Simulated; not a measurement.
# FH3Te: the cost of one run

The runs use an electronic-structure code, Gaussian basis; PBE0-D4 structure, single points in def2-TZVPPD.

Levels: PBE-D4, revPBE-D4, BLYP-D4, r2SCAN-D4, B97M-V, PBE0-D4, B3LYP-D4, HSE06-D4, wB97X-V, wB97M-V, B2PLYP, Hartree-Fock, MP2, CCSD, CCSD(T). The reference is CCSD(T) extrapolated to the basis limit. For elements past Ar these valence bases correlate outer-core shells poorly, so that limit is rough.

Correlated methods freeze the cores. Filled d shells of the heavier atoms are correlated. Core potentials replace the inner electrons past krypton, and spin-orbit coupling is left out. B3LYP uses VWN-RPA correlation. B2PLYP carries no dispersion term here.

164 further runs of the same task are left out: 164 set aside as unsound or not needed.

## (1) Starting geometry

The pair, from a GFN2-xTB docking trial: 5 atoms, charge 0, spin multiplicity 1.

Atoms are counted from 1 here; the program's logs count them from 0.

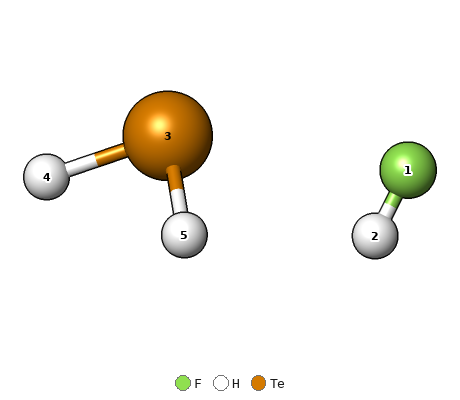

The starting geometry (fluorine green, hydrogen white, tellurium orange); atoms are numbered from 1 in the order of the file.

Coordinates:

```xyz
5
FH3Te
F     0.29290    0.58020   -2.13580
H    -0.36150   -0.03250   -1.85570
Te    0.31940    0.46200    0.97320
H    -0.42720    0.13460    2.40070
H     0.17640   -1.14440    0.61770
```

Atoms 1 to 2 are fragment A (HF), the rest fragment B (TeH₂).

## (2) A first relaxation in a small basis

Contents of pre/in.yaml:

```yaml
crystal:
  periodic: [false, false, false]
  atoms:
    - {symbol: F, position_ang: [0.292900, 0.580200, -2.135800]}
    - {symbol: H, position_ang: [-0.361500, -0.032500, -1.855700]}
    - {symbol: Te, position_ang: [0.319400, 0.462000, 0.973200]}
    - {symbol: H, position_ang: [-0.427200, 0.134600, 2.400700]}
    - {symbol: H, position_ang: [0.176400, -1.144400, 0.617700]}
basis:
  gaussian: {orbitals: def2-SVP}
hamiltonian: {xc: pbe, dispersion: d4}
relax: {f_tol: 0.03, max_steps: 250}
```

Launch:

```bash
$ dft run in.yaml --threads 2 --pin off --events-out ev --progress --plain --max-ram 5222MiB
```

**Question.** How long does this run take on 2 threads of Intel Xeon Platinum 8488C, shared host?

About 9.5 s.
